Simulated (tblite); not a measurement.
# C2H7FSiSn (SMILES C=C[SiH](F)[SnH3]): GFN2-xTB (ALPB water, solution state reference)

Wanted: a structure relaxation of C2H7FSiSn. Input form: an ASE script.

The calculation is run with tblite 0.8.0.

6 further runs of the same task are left out: 6 set aside as unsound or not needed.

### Step 1. Starting point

The species is C2H7FSiSn (12 atoms), meant as a singlet with charge 0. SMILES: `C=C[SiH](F)[SnH3]`. All atoms were displaced at random from a relaxed shape. The run starts from this shape.

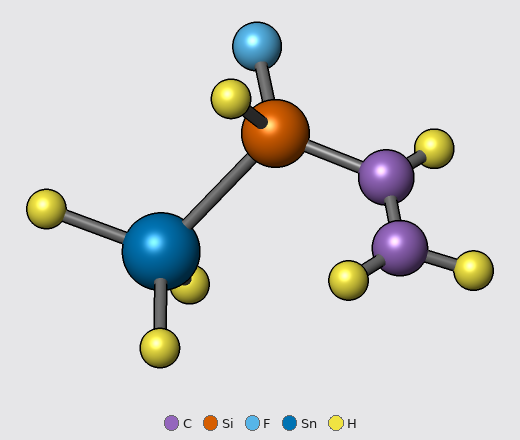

Viewed from a chosen angle; carbon purple, silicon orange, fluorine blue, tin blue, hydrogen yellow.

### Step 2. A geometry optimisation at GFN2-xTB (ALPB water, solution state reference)

start.xyz reads:

```xyz
12

C     -1.621683     0.811646     1.007842
C     -1.600614    -0.212667     0.215742
Si    -0.098923    -1.103421    -0.038240
F     -0.050909    -2.363738    -1.064950
Sn     1.830358     0.375372    -0.772662
H     -0.791264     1.131686     1.624450
H     -2.638431     1.314869     0.954566
H     -2.373123    -0.485517    -0.468221
H      0.481818    -1.771843     1.306590
H      2.091338     1.720872     0.404295
H      3.393908    -0.510715    -0.874220
H      1.473905     0.990055    -2.413313
```

xtb_job.py reads:

```python
import json
import numpy as np
from ase.io import read
from tblite.ase import TBLite
from ase.units import Hartree
from ase.units import Debye
from ase.optimize import FIRE2

molecule = read("start.xyz")
start = molecule.get_positions()

molecule.calc = TBLite(
    method="GFN2-xTB",
    solvation=("alpb", "water", "reference"),
    verbosity=0,
)
opt = FIRE2(molecule, trajectory="opt.traj", logfile="-")
done = opt.run(fmax=0.05, steps=200)
print("converged:", done, "after", opt.nsteps, "steps")
print(f"E: {molecule.get_potential_energy() / Hartree:.6f} Eh")
print(f"Dipole: {np.linalg.norm(molecule.get_dipole_moment()) / Debye:.4f} D")
for a, q in zip(molecule, molecule.get_charges()):
    print(f"{a.symbol}{a.index + 1} {q:+.4f}")
print("Final positions (angstrom):")
for a in molecule:
    print(f"{a.symbol:<2} {a.x:12.6f} {a.y:12.6f} {a.z:12.6f}")
print(f"largest displacement {np.linalg.norm(molecule.positions - start, axis=1).max():.4f} angstrom")
json.dump(dict(energy=molecule.get_potential_energy(), forces=molecule.get_forces().tolist(), dipole=molecule.get_dipole_moment().tolist(), charges=molecule.get_charges().tolist(),
               symbols=molecule.get_chemical_symbols(), start=start.tolist(), final=molecule.positions.tolist(), success=bool(done)), open("results.json", "w"))
```

The run is started by

```bash
$ python xtb_job.py
```

The log of the run:

```text
Step     Time          Energy          fmax
FIRE2:    0 hh:mm:ss     -445.749125        4.985249
FIRE2:    1 hh:mm:ss     -446.089309        2.843177
FIRE2:    2 hh:mm:ss     -446.284075        2.266120
FIRE2:    3 hh:mm:ss     -446.354777        1.842529
FIRE2:    4 hh:mm:ss     -446.383306        1.084940
FIRE2:    5 hh:mm:ss     -446.414337        0.792858
FIRE2:    6 hh:mm:ss     -446.444623        0.605662
FIRE2:    7 hh:mm:ss     -446.468560        0.582320
FIRE2:    8 hh:mm:ss     -446.488875        0.556452
FIRE2:    9 hh:mm:ss     -446.509925        0.600558
FIRE2:   10 hh:mm:ss     -446.532190        0.528057
FIRE2:   11 hh:mm:ss     -446.553504        0.424129
FIRE2:   12 hh:mm:ss     -446.572082        0.374308
FIRE2:   13 hh:mm:ss     -446.587468        0.320203
FIRE2:   14 hh:mm:ss     -446.600407        0.261892
FIRE2:   15 hh:mm:ss     -446.611508        0.206985
FIRE2:   16 hh:mm:ss     -446.620046        0.164884
FIRE2:   17 hh:mm:ss     -446.626786        0.155729
FIRE2:   18 hh:mm:ss     -446.632708        0.139030
FIRE2:   19 hh:mm:ss     -446.637536        0.131992
FIRE2:   20 hh:mm:ss     -446.641626        0.115258
FIRE2:   21 hh:mm:ss     -446.645255        0.097941
FIRE2:   22 hh:mm:ss     -446.648351        0.088710
FIRE2:   23 hh:mm:ss     -446.651097        0.078374
FIRE2:   24 hh:mm:ss     -446.653313        0.063526
FIRE2:   25 hh:mm:ss     -446.655170        0.062776
FIRE2:   26 hh:mm:ss     -446.656564        0.156504
FIRE2:   27 hh:mm:ss     -446.657496        0.239478
FIRE2:   28 hh:mm:ss     -446.657506        0.132839
FIRE2:   29 hh:mm:ss     -446.657575        0.097995
FIRE2:   30 hh:mm:ss     -446.657646        0.053396
FIRE2:   31 hh:mm:ss     -446.657702        0.038239
converged: True after 31 steps
E: -16.414368 Eh
Dipole: 4.0323 D
C1 -0.0819
C2 -0.1291
Si3 +0.5670
F4 -0.3069
Sn5 -0.0219
H6 +0.0545
H7 +0.0690
H8 +0.0653
H9 -0.0469
H10 -0.0599
H11 -0.0573
H12 -0.0518
Final positions (angstrom):
C     -1.717189     0.826136     0.975895
C     -1.573144    -0.218289     0.170932
Si     0.023795    -1.186972     0.063936
F     -0.183668    -2.379174    -1.006950
Sn     1.859358     0.330488    -0.780080
H     -0.908587     1.161660     1.606047
H     -2.633761     1.388182     1.046322
H     -2.402300    -0.526722    -0.453688
H      0.447275    -1.890778     1.263210
H      2.143915     1.665607     0.201061
H      3.398178    -0.336350    -0.925110
H      1.642509     1.062813    -2.279696
largest displacement 0.2271 angstrom
```

Run time: 1.1 s. Hardware: 1 thread of Intel Xeon Platinum 8259CL at 2.50GHz (Skylake/Cascade Lake), shared host.

Step by step:

| step | energy from the first frame kept (eV) | largest force (eV/Å) |
| --- | --- | --- |
| 0 | 0.0000 | 4.9852 |
| 2 | -0.5349 | 2.2661 |
| 4 | -0.6342 | 1.0849 |
| 6 | -0.6955 | 0.6057 |
| 8 | -0.7398 | 0.5565 |
| 10 | -0.7831 | 0.5281 |
| 12 | -0.8230 | 0.3743 |
| 14 | -0.8513 | 0.2619 |
| 16 | -0.8709 | 0.1649 |
| 18 | -0.8836 | 0.1390 |
| 20 | -0.8925 | 0.1153 |
| 22 | -0.8992 | 0.0887 |
| 24 | -0.9042 | 0.0635 |
| 26 | -0.9074 | 0.1565 |
| 28 | -0.9084 | 0.1328 |
| 30 | -0.9085 | 0.0534 |
| 31 | -0.9086 | 0.0382 |

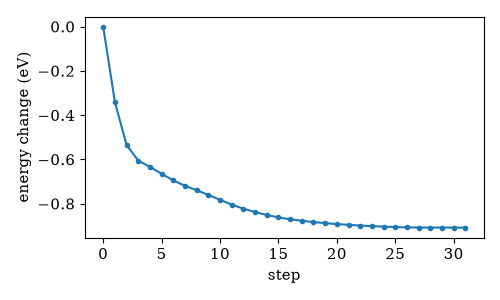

Energy along the run.

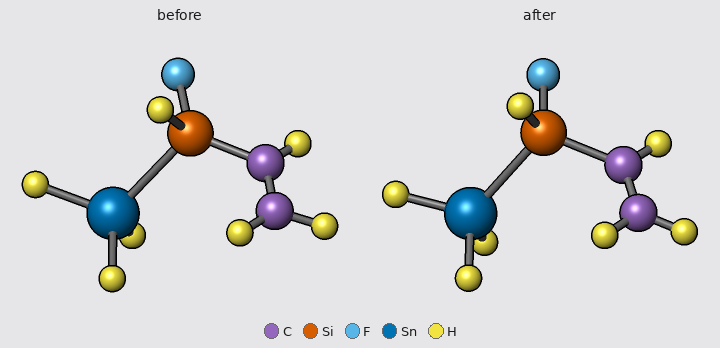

Before and after, at one scale.

After the run. Bond lengths: C1–C2 1.326 Å, C2–Si3 1.871 Å, Si3–F4 1.616 Å, Si3–Sn5 2.527 Å, C1–H6 1.079 Å, C1–H7 1.077 Å, C2–H8 1.083 Å, Si3–H9 1.454 Å, Sn5–H10 1.681 Å, Sn5–H11 1.683 Å, Sn5–H12 1.683 Å. Some angles: C1–C2–Si3 122.3°, C2–Si3–F4 108.1°, C2–Si3–Sn5 109.2°, F4–Si3–Sn5 108.4°, C1–C2–H8 119.4°, Si3–C2–H8 118.2°, C2–C1–H6 121.2°, C2–C1–H7 122.9°, C2–Si3–H9 116.9°, F4–Si3–H9 103.1°.

### Step 3. Results

Level: GFN2-xTB (ALPB water, solution state reference).

| quantity | value |
| --- | --- |
| total energy at the end | -16.41437 Eh |
| dipole moment | 4.03 D |

**Reading.** At the final geometry: Bond lengths: C1–C2 1.326 Å, C2–Si3 1.871 Å, Si3–F4 1.616 Å, Si3–Sn5 2.527 Å, C1–H6 1.079 Å, C1–H7 1.077 Å, C2–H8 1.083 Å, Si3–H9 1.454 Å, Sn5–H10 1.681 Å, Sn5–H11 1.683 Å, Sn5–H12 1.683 Å. Some angles: C1–C2–Si3 122.3°, C2–Si3–F4 108.1°, C2–Si3–Sn5 109.2°, F4–Si3–Sn5 108.4°, C1–C2–H8 119.4°, Si3–C2–H8 118.2°, C2–C1–H6 121.2°, C2–C1–H7 122.9°, C2–Si3–H9 116.9°, F4–Si3–H9 103.1°. The optimisation took 31 steps and changed the energy by -0.909 eV.
